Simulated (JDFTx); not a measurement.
**Density-of-states run, with input and output: NiMoIrPdW**

NiMoIrPdW (P3m1, 5 atoms in the cell), computed with Kohn-Sham DFT of a periodic cell, PBE, DFT+U, PseudoDojo-SR-PBE-0.5-standard, spin-polarised (JDFTx 1.7.0 (patched build)).

The structure was built on a prototype by a generator; it need not be a known phase.

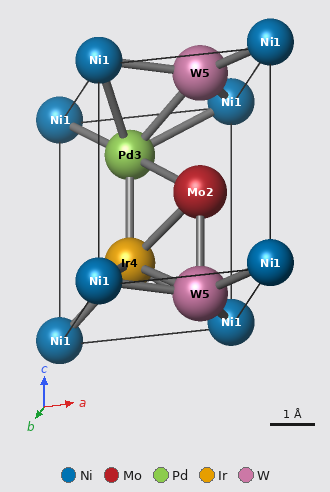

Fig. 1: The input geometry (ball-and-stick view of the cell of the calculation, seen at an oblique angle; atoms are numbered from 1 in the order of the input).

## Input file
```
lattice \
    4.1467000000    -2.0733500000     0.0000000000 \
    0.0000000000     3.5911500000     0.0000000000 \
    0.0000000000     0.0000000000     5.4162900000
latt-scale 1.889726124626 1.889726124626 1.889726124626
coords-type Lattice
ion Ni     0.0000000000     0.0000000000     0.0222100000 1
ion Mo     0.6666700000     0.3333300000     0.4599600000 1
ion Pd     0.3333300000     0.6666700000     0.7460100000 1
ion Ir     0.3333300000     0.6666700000     0.2564100000 1
ion W      0.6666700000     0.3333300000     0.9998500000 1

ion-species pseudo/Ni.upf
ion-species pseudo/Mo.upf
ion-species pseudo/Pd.upf
ion-species pseudo/Ir.upf
ion-species pseudo/W.upf
elec-cutoff 49 392
elec-ex-corr gga-PBE
kpoint-folding 2 2 2
elec-smearing Fermi 0.0018374661
elec-n-bands 53
spintype z-spin
initial-magnetic-moments Ni 1 Mo 1 Ir 0.6
elec-initial-magnetization 2.6 no
add-U Ni d 0.220496 Mo d 0.220496 Pd d 0.220496 Ir d 0.220496 W d 0.220496
electronic-SCF nIterations 100 energyDiffThreshold 1e-08
electronic-minimize nIterations 30 energyDiffThreshold 1e-7
converge-empty-states yes
forces-output-coords Cartesian
density-of-states Esigma 0.004 \
  Total \
  OrthoOrbital Ni 1 1s \
  OrthoOrbital Ni 1 2s \
  OrthoOrbital Ni 1 p \
  OrthoOrbital Ni 1 d \
  OrthoOrbital Mo 1 1s \
  OrthoOrbital Mo 1 2s \
  OrthoOrbital Mo 1 p \
  OrthoOrbital Mo 1 d \
  OrthoOrbital Pd 1 s \
  OrthoOrbital Pd 1 p \
  OrthoOrbital Pd 1 d \
  OrthoOrbital Ir 1 1s \
  OrthoOrbital Ir 1 2s \
  OrthoOrbital Ir 1 p \
  OrthoOrbital Ir 1 d \
  OrthoOrbital W 1 1s \
  OrthoOrbital W 1 2s \
  OrthoOrbital W 1 p \
  OrthoOrbital W 1 d

dump-name run.$VAR
dump End Ecomponents EigStats BandEigs Kpoints Forces Stress DOS
```

Launch command:
```bash
jdftx -c 1 -i NiMoIrPdW.in -o NiMoIrPdW.out
```

## The program's output
```
*************** JDFTx 1.7.0 (patched build) ***************

Input parsed successfully to the following command list (including defaults):
[... the input with its defaults ...]

---------- Setting up symmetries ----------

Found 24 point-group symmetries of the bravais lattice
Found 6 space-group symmetries with basis
NOTE: symmetries hold only approximately (changing the metric by 1.0e-06 and atomic positions by 7.8e-05 bohrs), and energies do not
      resolve such small strains or displacements: for these, use symmetries none or a smaller symmetry-threshold.
Applied RMS atom displacement 4.04656e-05 bohrs to make symmetries exact.

---------- Initializing the Grid ----------
R =
[      7.83613     -3.91806            0  ]
[            0      6.78629            0  ]
[            0            0      10.2353  ]
unit cell volume = 544.295
G =
[   0.801823   0.462932         -0  ]
[          0   0.925865          0  ]
[          0         -0   0.613874  ]
Minimum fftbox size, Smin = [  72  72  92  ]
Chosen fftbox size, S = [  72  72  96  ]

---------- Initializing tighter grid for wavefunction operations ----------
R =
[      7.83613     -3.91806            0  ]
[            0      6.78629            0  ]
[            0            0      10.2353  ]
unit cell volume = 544.295
G =
[   0.801823   0.462932         -0  ]
[          0   0.925865          0  ]
[          0         -0   0.613874  ]
Minimum fftbox size, Smin = [  52  52  68  ]
Chosen fftbox size, S = [  54  54  70  ]

---------- Exchange Correlation functional ----------
Initalized PBE GGA exchange.
Initalized PBE GGA correlation.

---------- Setting up pseudopotentials ----------
Width of ionic core gaussian charges (only for fluid interactions / plotting) set to 0

Reading pseudopotential file 'pseudo/Ni.upf':
  'Ni' pseudopotential, 'PBE' functional
  Generated using ONCVPSP code by D. R. Hamann
  18 valence electrons, 4 orbitals, 6 projectors, 1001 radial grid points, with lMax = 2
    3S    l: 0   occupation:  2.0   eigenvalue: -4.081355
    3P    l: 1   occupation:  6.0   eigenvalue: -2.623460
    3D    l: 2   occupation:  8.0   eigenvalue: -0.326118
    4S    l: 0   occupation:  2.0   eigenvalue: -0.207378
  Core radius for overlap checks: 1.60 bohrs.

Reading pseudopotential file 'pseudo/Mo.upf':
  'Mo' pseudopotential, 'PBE' functional
  Generated using ONCVPSP code by D. R. Hamann
  14 valence electrons, 4 orbitals, 6 projectors, 1001 radial grid points, with lMax = 2
    4S    l: 0   occupation:  2.0   eigenvalue: -2.364714
    4P    l: 1   occupation:  6.0   eigenvalue: -1.414320
    4D    l: 2   occupation:  5.0   eigenvalue: -0.137921
    5S    l: 0   occupation:  1.0   eigenvalue: -0.150182
  Core radius for overlap checks: 1.35 bohrs.

Reading pseudopotential file 'pseudo/Pd.upf':
  'Pd' pseudopotential, 'PBE' functional
  Generated using ONCVPSP code by D. R. Hamann
  18 valence electrons, 3 orbitals, 6 projectors, 1001 radial grid points, with lMax = 2
    4S    l: 0   occupation:  2.0   eigenvalue: -3.135885
    4P    l: 1   occupation:  6.0   eigenvalue: -1.881528
    4D    l: 2   occupation: 10.0   eigenvalue: -0.148752
  Core radius for overlap checks: 1.48 bohrs.

Reading pseudopotential file 'pseudo/Ir.upf':
  'Ir' pseudopotential, 'PBE' functional
  Generated using ONCVPSP code by D. R. Hamann
  17 valence electrons, 4 orbitals, 8 projectors, 1001 radial grid points, with lMax = 3
    5S    l: 0   occupation:  2.0   eigenvalue: -3.600919
    5P    l: 1   occupation:  6.0   eigenvalue: -2.010143
    5D    l: 2   occupation:  7.0   eigenvalue: -0.262668
    6S    l: 0   occupation:  2.0   eigenvalue: -0.232672
  Core radius for overlap checks: 2.19 bohrs.

Reading pseudopotential file 'pseudo/W.upf':
  'W' pseudopotential, 'PBE' functional
  Generated using ONCVPSP code by D. R. Hamann
  14 valence electrons, 4 orbitals, 8 projectors, 1001 radial grid points, with lMax = 3
    5S    l: 0   occupation:  2.0   eigenvalue: -2.905892
    5P    l: 1   occupation:  6.0   eigenvalue: -1.587650
    5D    l: 2   occupation:  4.0   eigenvalue: -0.164649
    6S    l: 0   occupation:  2.0   eigenvalue: -0.209951
  Core radius for overlap checks: 2.00 bohrs.

Initialized 5 species with 5 total atoms.

Folded 1 k-points by 2x2x2 to 8 k-points.

---------- Setting up k-points, bands, fillings ----------
Reduced to 4 k-points under symmetry.
Computing the number of bands and number of electrons
Calculating initial fillings.
nElectrons:  81.000000   nBands: 53   nStates: 8

----- Setting up reduced wavefunction bases (one per k-point) -----
average nbasis = 8926.375 , ideal nbasis = 8917.083

----- Initializing Supercell corresponding to k-point mesh -----
Lattice vector linear combinations in supercell:
[   2   0   0  ]
[   0   2   0  ]
[   0   0   2  ]
Supercell lattice vectors:
[  15.6723  -7.83613  0  ]
[  0  13.5726  0  ]
[  0  0  20.4706  ]

---------- Setting up ewald sum ----------
Optimum gaussian width for ewald sums = 2.490921 bohr.
Real space sum over 1089 unit cells with max indices [  5  5  4  ]
Reciprocal space sum over 2873 terms with max indices [  6  6  8  ]

---------- Allocating electronic variables ----------
Initializing wave functions:  linear combination of atomic orbitals
Note: number of bands (53) exceeds available atomic orbitals (49)
Ni (M=1) pseudo-atom majority spin occupations:   s ( 1 0.5 )  p ( 3 )  d ( 5 )
Ni (M=1) pseudo-atom minority spin occupations:   s ( 1 0 )  p ( 3 )  d ( 4.5 )
Mo (M=1) pseudo-atom majority spin occupations:   s ( 1 1 )  p ( 3 )  d ( 2.5 )
Mo (M=1) pseudo-atom minority spin occupations:   s ( 1 1 )  p ( 3 )  d ( 1.5 )
Pd pseudo-atom occupations:   s ( 2 )  p ( 6 )  d ( 10 )
Ir (M=0.6) pseudo-atom majority spin occupations:   s ( 1 0 )  p ( 3 )  d ( 4.8 )
Ir (M=0.6) pseudo-atom minority spin occupations:   s ( 1 0 )  p ( 3 )  d ( 4.2 )
W pseudo-atom occupations:   s ( 2 2 )  p ( 6 )  d ( 4 )
	FillingsUpdate:  mu: +1.502308580  nElectrons: 81.000000  magneticMoment: [ Abs: 0.75670  Tot: -0.05893 ]
LCAOMinimize: Iter:   0  F: -503.5617054431120323  |grad|_K:  9.054e-02  alpha:  1.000e+00
	FillingsUpdate:  mu: +1.220400110  nElectrons: 81.000000  magneticMoment: [ Abs: 0.59573  Tot: +0.28559 ]
LCAOMinimize: Iter:   1  F: -522.3602113348181319  |grad|_K:  5.925e-02  alpha:  4.838e-01  linmin: -1.068e-02  cgtest: -1.037e+00
	FillingsUpdate:  mu: +0.996019250  nElectrons: 81.000000  magneticMoment: [ Abs: 1.16712  Tot: +1.13812 ]
[... 59 lines of inner loops ...]
LCAOMinimize: Iter:  29  F: -535.3725736535742499  |grad|_K:  2.097e-04  alpha:  4.107e-01  linmin: -2.366e-03  cgtest: -1.874e-01
	FillingsUpdate:  mu: +0.725686662  nElectrons: 81.000000  magneticMoment: [ Abs: 2.82538  Tot: +0.24281 ]
LCAOMinimize: Iter:  30  F: -535.3727798278627006  |grad|_K:  2.228e-04  alpha:  4.027e-01  linmin:  3.696e-02  cgtest:  7.322e-01
LCAOMinimize: None of the convergence criteria satisfied after 30 iterations.

-------- Electronic minimization -----------
Will mix electronic density at each iteration.
	FillingsUpdate:  mu: +0.725686662  nElectrons: 81.000000  magneticMoment: [ Abs: 2.82538  Tot: +0.24281 ]
	FillingsUpdate:  mu: +0.712854997  nElectrons: 81.000000  magneticMoment: [ Abs: 2.82538  Tot: +0.24281 ]
SCF: Cycle:  0   F: -535.521142443069039   dF: -1.484e-01   |Residual|: 4.663e-01   |deigs|: 5.696e-02
	FillingsUpdate:  mu: +0.683883122  nElectrons: 81.000000  magneticMoment: [ Abs: 2.80719  Tot: +0.11693 ]
SCF: Cycle:  1   F: -535.413989882309579   dF: +1.072e-01   |Residual|: 5.124e-01   |deigs|: 6.348e-02
	FillingsUpdate:  mu: +0.687932276  nElectrons: 81.000000  magneticMoment: [ Abs: 2.72580  Tot: +0.15113 ]
SCF: Cycle:  2   F: -535.696587985141264   dF: -2.826e-01   |Residual|: 1.200e-01   |deigs|: 3.407e-02
	FillingsUpdate:  mu: +0.682421418  nElectrons: 81.000000  magneticMoment: [ Abs: 2.82291  Tot: +0.10889 ]
SCF: Cycle:  3   F: -535.699387685613033   dF: -2.800e-03   |Residual|: 7.827e-02   |deigs|: 8.027e-03
	FillingsUpdate:  mu: +0.681512103  nElectrons: 81.000000  magneticMoment: [ Abs: 2.87168  Tot: +0.13571 ]
SCF: Cycle:  4   F: -535.702760909802237   dF: -3.373e-03   |Residual|: 4.242e-02   |deigs|: 2.988e-03
	FillingsUpdate:  mu: +0.680396654  nElectrons: 81.000000  magneticMoment: [ Abs: 2.96077  Tot: +0.15182 ]
SCF: Cycle:  5   F: -535.701743558537260   dF: +1.017e-03   |Residual|: 4.531e-02   |deigs|: 2.021e-03
	FillingsUpdate:  mu: +0.680054350  nElectrons: 81.000000  magneticMoment: [ Abs: 3.01527  Tot: +0.16761 ]
SCF: Cycle:  6   F: -535.703177291358884   dF: -1.434e-03   |Residual|: 2.211e-02   |deigs|: 1.866e-03
	FillingsUpdate:  mu: +0.679129112  nElectrons: 81.000000  magneticMoment: [ Abs: 3.06555  Tot: +0.18142 ]
SCF: Cycle:  7   F: -535.703270326357369   dF: -9.303e-05   |Residual|: 1.685e-02   |deigs|: 5.261e-04
	FillingsUpdate:  mu: +0.678184909  nElectrons: 81.000000  magneticMoment: [ Abs: 3.12870  Tot: +0.19460 ]
SCF: Cycle:  8   F: -535.703281963139261   dF: -1.164e-05   |Residual|: 1.657e-02   |deigs|: 5.626e-04
	FillingsUpdate:  mu: +0.677806854  nElectrons: 81.000000  magneticMoment: [ Abs: 3.16266  Tot: +0.20366 ]
SCF: Cycle:  9   F: -535.703319399407178   dF: -3.744e-05   |Residual|: 1.456e-02   |deigs|: 2.486e-04
	FillingsUpdate:  mu: +0.676739797  nElectrons: 81.000000  magneticMoment: [ Abs: 3.26205  Tot: +0.23254 ]
SCF: Cycle: 10   F: -535.703458061263291   dF: -1.387e-04   |Residual|: 5.288e-03   |deigs|: 8.858e-04
	FillingsUpdate:  mu: +0.676447859  nElectrons: 81.000000  magneticMoment: [ Abs: 3.27951  Tot: +0.23529 ]
SCF: Cycle: 11   F: -535.703469661625377   dF: -1.160e-05   |Residual|: 3.505e-03   |deigs|: 1.922e-04
	FillingsUpdate:  mu: +0.676283557  nElectrons: 81.000000  magneticMoment: [ Abs: 3.29077  Tot: +0.23516 ]
SCF: Cycle: 12   F: -535.703473243336703   dF: -3.582e-06   |Residual|: 2.020e-03   |deigs|: 1.091e-04
	FillingsUpdate:  mu: +0.676264982  nElectrons: 81.000000  magneticMoment: [ Abs: 3.29479  Tot: +0.23430 ]
SCF: Cycle: 13   F: -535.703474491406951   dF: -1.248e-06   |Residual|: 1.338e-03   |deigs|: 5.221e-05
	FillingsUpdate:  mu: +0.676252398  nElectrons: 81.000000  magneticMoment: [ Abs: 3.30101  Tot: +0.23408 ]
SCF: Cycle: 14   F: -535.703475085551190   dF: -5.941e-07   |Residual|: 8.645e-04   |deigs|: 4.384e-05
	FillingsUpdate:  mu: +0.676270266  nElectrons: 81.000000  magneticMoment: [ Abs: 3.30202  Tot: +0.23339 ]
SCF: Cycle: 15   F: -535.703475347513859   dF: -2.620e-07   |Residual|: 4.707e-04   |deigs|: 2.414e-05
	FillingsUpdate:  mu: +0.676267376  nElectrons: 81.000000  magneticMoment: [ Abs: 3.30228  Tot: +0.23355 ]
SCF: Cycle: 16   F: -535.703475443058323   dF: -9.554e-08   |Residual|: 2.639e-04   |deigs|: 1.296e-05
	FillingsUpdate:  mu: +0.676264727  nElectrons: 81.000000  magneticMoment: [ Abs: 3.30209  Tot: +0.23359 ]
SCF: Cycle: 17   F: -535.703475480238694   dF: -3.718e-08   |Residual|: 1.925e-04   |deigs|: 6.488e-06
	FillingsUpdate:  mu: +0.676257753  nElectrons: 81.000000  magneticMoment: [ Abs: 3.30230  Tot: +0.23371 ]
SCF: Cycle: 18   F: -535.703475504706262   dF: -2.447e-08   |Residual|: 1.262e-04   |deigs|: 6.930e-06
	FillingsUpdate:  mu: +0.676255133  nElectrons: 81.000000  magneticMoment: [ Abs: 3.30234  Tot: +0.23377 ]
SCF: Cycle: 19   F: -535.703475516359731   dF: -1.165e-08   |Residual|: 1.029e-04   |deigs|: 4.109e-06
	FillingsUpdate:  mu: +0.676253246  nElectrons: 81.000000  magneticMoment: [ Abs: 3.30212  Tot: +0.23377 ]
SCF: Cycle: 20   F: -535.703475524783812   dF: -8.424e-09   |Residual|: 8.881e-05   |deigs|: 4.266e-06
	FillingsUpdate:  mu: +0.676254235  nElectrons: 81.000000  magneticMoment: [ Abs: 3.30176  Tot: +0.23378 ]
SCF: Cycle: 21   F: -535.703475529499087   dF: -4.715e-09   |Residual|: 6.973e-05   |deigs|: 3.112e-06
SCF: Converged (|Delta E|<1.000000e-08 for 2 iters).

Setting wave functions to eigenvectors of Hamiltonian
Converging empty states (this may take a while):
EmptyStates: None of the convergence criteria satisfied.
|deigs|: 1.535e-05

# Stress tensor in Cartesian coordinates [Eh/a0^3]:
[ -5.43577e-06            0            0  ]
[            0 -5.43577e-06            0  ]
[            0            0 -0.000248087  ]

# Ionic positions in lattice coordinates:
ion Ni   0.000000000000000   0.000000000000000   0.022210000000000 1
ion Mo   0.666666666666667   0.333333333333333   0.459960000000000 1
ion Pd   0.333333333333333   0.666666666666667   0.746010000000000 1
ion Ir   0.333333333333333   0.666666666666667   0.256410000000000 1
ion W   0.666666666666667   0.333333333333333   0.999850000000000 1

# Forces in Cartesian coordinates:
force Ni   0.000000000000000   0.000000000000000   0.003649252265612 1
force Mo   0.000000000000000   0.000000000000000   0.022009290539687 1
force Pd   0.000000000000000   0.000000000000000   0.003777955318801 1
force Ir   0.000000000000000   0.000000000000000  -0.024747871529655 1
force W   0.000000000000000   0.000000000000000  -0.004686647444301 1

# Energy components:
   Eewald =     -382.9436130751506084
       EH =      137.7742706734207161
     Eloc =     -429.7690763555276590
      Enl =        1.6359026284920442
      Exc =      -91.5251293463779803
 Exc_core =       28.0799255892640538
       KE =      200.3828608203768056
        U =        0.6620556114778420
-------------------------------------
     Etot =     -535.7028034540247745
       TS =        0.0006720754743140
-------------------------------------
        F =     -535.7034755294990873

IonicMinimize: Iter:   0  F: -535.703475529499087  |grad|_K:  8.742e-03
IonicMinimize: None of the convergence criteria satisfied after 0 iterations.

#--- Lowdin population analysis ---
# oxidation-state Ni +0.146
# magnetic-moments Ni -0.121
# oxidation-state Mo -0.002
# magnetic-moments Mo -1.331
# oxidation-state Pd +0.636
# magnetic-moments Pd +0.038
# oxidation-state Ir -0.155
# magnetic-moments Ir +0.219
# oxidation-state W +0.012
# magnetic-moments W +1.398

Dumping 'run.eigStats' ...
	eMin: -3.058325 at state 7 ( [ +0.000000 +0.500000 +0.500000 ] spin -1 )
	HOMO: +0.675527 at state 3 ( [ +0.000000 +0.500000 +0.500000 ] spin 1 )
	mu  : +0.676252
	LUMO: +0.681429 at state 0 ( [ +0.000000 +0.000000 +0.000000 ] spin 1 )
	eMax: +1.082590 at state 4 ( [ +0.000000 +0.000000 +0.000000 ] spin -1 )
	HOMO-LUMO gap: +0.005901
	Optical gap  : +0.033907 at state 0 ( [ +0.000000 +0.000000 +0.000000 ] spin 1 )

WARNING: weighted densities of states are not symmetrized: those that the symmetries change (such as of
a px orbital, of one of several like atoms, of a slice or a sphere) need 'symmetries none'.
WARNING: the last solve of the electrons (or of bands or displaced states from it) ended unconverged.
Done!
```

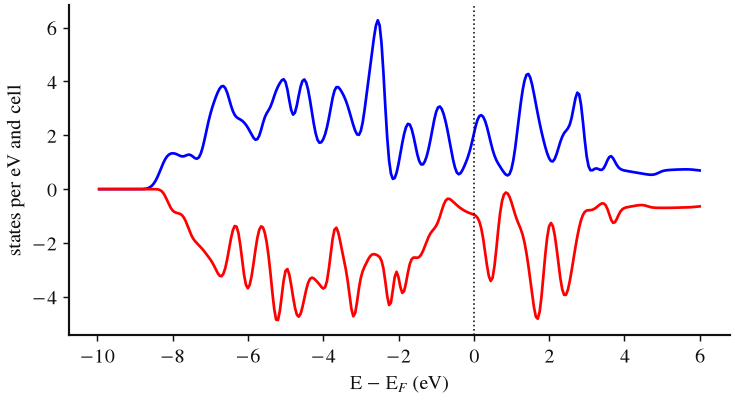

Fig. 2: Density of states from the levels on the mesh of the run, whose fine structure reflects that mesh, with energies from the Fermi level of the run (spin down drawn downwards). At the top of the window the curve may fall because the computed bands end.

## Summary

```csv
quantity,value
outcome,converged
space group (tolerance 0.01 Å),P3m1 (156)
electrons treated,81
free energy,−14577.2342 eV
Fermi energy,18.402 eV
gap on the k-point mesh,none (metallic)
net moment of the cell,0.23 μB
integrated absolute moment,3.30 μB
pressure,2.54 GPa
largest force (length of the vector),1.273 eV/Å
hardware,"1 thread of Intel Xeon (Sapphire Rapids), 64 GiB of memory available, shared host"
wall time,6.5 min
peak memory,0.41 GiB
```

## Remarks

Settings chosen away from the usual ones: hubbard_u set to 6. The settings depart from the standard set-up of this series, which can bear on the numbers. Notes on the run: WARNING: the last solve of the electrons (or of bands or displaced states from it) ended unconverged. Points of doubt noted for this run: coarse mesh. Spin–orbit coupling is left out, which matters for Ir and W.
